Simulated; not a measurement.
# RbZr3: a trial structure relaxed

Where does RbZr3 go from the start given, Li3N type (P6/mmm, No. 191)?

Computed with an electronic-structure code (DFT PBE, scalar-relativistic, plane waves, PAW, unless a step's input says otherwise).

## 1. The starting structure

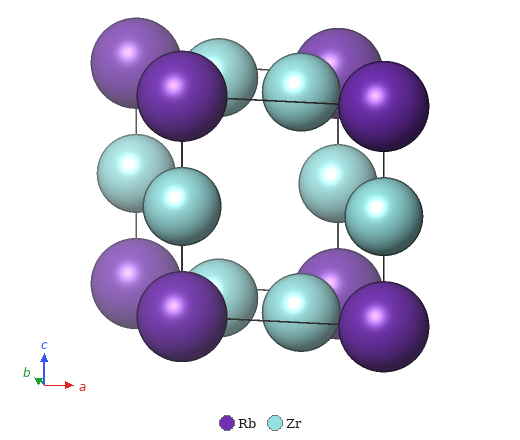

The starting structure, seen slightly off an axis (rubidium purple, zirconium light teal). Atoms on the faces are drawn again on the opposite ones.

As a file:

```cif
data_structure
_symmetry_space_group_name_H-M 'P 1'
_symmetry_Int_Tables_number 1
_cell_length_a 4.6846
_cell_length_b 4.6846
_cell_length_c 4.9441
_cell_angle_alpha 90.000
_cell_angle_beta 90.000
_cell_angle_gamma 120.000
_cell_volume 93.97
loop_
_atom_site_label
_atom_site_type_symbol
_atom_site_fract_x
_atom_site_fract_y
_atom_site_fract_z
_atom_site_occupancy
Rb1 Rb 0.00000 0.00000 0.00000 1
Zr1 Zr 0.00000 0.00000 0.50000 1
Zr2 Zr 0.33333 0.66667 0.00000 1
Zr3 Zr 0.66667 0.33333 0.00000 1
```

## 2. Probe: one point at the start

input.yaml

```yaml
crystal:
  lattice:
    - [4.6846097585, 0.0, 0.0]
    - [-2.3423048792, 4.0569910577, 0.0]
    - [0.0, 0.0, 4.9441194731]
  atoms:
    - { symbol: Rb, position: [0.0, 0.0, 0.0] }
    - { symbol: Zr, position: [0.0, 0.0, 0.5] }
    - { symbol: Zr, position: [0.3333333333, 0.6666666667, 0.0] }
    - { symbol: Zr, position: [0.6666666667, 0.3333333333, 0.0] }
basis:
  ecutwfc: 420
kpoints:
  mp_grid: { grid: [6, 6, 4] }
hamiltonian:
  xc: pbe
scf:
  occupations: { method: gaussian, width: 0.1 }
  lower_state_search: "off"
output:
  forces: true
  stress: true
  eigenvalues: true
```

The run is started by

```sh
$ dft run input.yaml --threads 1 --pin off --max-ram 2560MiB --backend cpu --events-out ev --progress --plain --runs-dir out
```

Standard output, cut to the lines that bear on the results:

```text
Warning: RAYON_NUM_THREADS=1 ignored (pool sized by the plan → 1); use --threads N
[...]
Pseudopotentials: kind: paw
Pseudopotential: Rb, paw, valence charge 9, recommended cutoff 420 eV (normal), Rb.paw
Pseudopotential: Zr, paw, valence charge 12, recommended cutoff 420 eV (normal), Zr.paw
Functional definition: PBE
[...]
Crystal: 4 atoms, lattice volume = 93.965 Å³
Basis set: ecut = 420 eV, 1847 PW (Γ), exchange–correlation on 64×64×72 points (8 copies of the dense FFT grid, shifted against one another)
Bands: 27, of which v1, the nominal top of the filled ones, is band 23 counted from 1 (22 counted from 0)
Symmetry: 24 space group operations
Space group: P6/mmm (ITA 191), of the structure as read, at distance tolerance 4.5e-5 Å
[...]
SCF converged after 8 iterations
Free energy (F): -15808.430655 eV
[...]
E sigma→0 (E₀):  -15808.413885 eV
Entropy (-TS):   -0.033540 eV (-8.385 meV/atom)
Fermi energy:    12.973868 eV
[...]
--- Forces (eV/Å), atoms counted from 1 ---
  atom   1  Rb    -0.00000000     0.00000000     0.00000000
  atom   2  Zr     0.00000000    -0.00000000     0.00000000
  atom   3  Zr    -0.00000000     0.00000000     0.00000000
  atom   4  Zr     0.00000000    -0.00000000    -0.00000000
[...]
--- Stress (GPa, compression-positive) ---
       19.903050       0.000000       0.000000
        0.000000      19.903050       0.000000
        0.000000       0.000000       9.041696
  P = ⅓ Tr σ = 16.2826 GPa (162.826 kbar)
--- Band table (eV; the first three rows and the last of 21) ---
[... band rows left out ...]
[...]
```

Wall time 3.3 s (1 thread of Arm Neoverse V1, shared host); peak memory 0.35 GiB.

From the probe: pressure 16.3 GPa, largest force 0.00 eV/Å, gap on this mesh none (metal). Stress or forces are large, so a loose relaxation on a coarse mesh comes first.

[end of part 1 of 3]
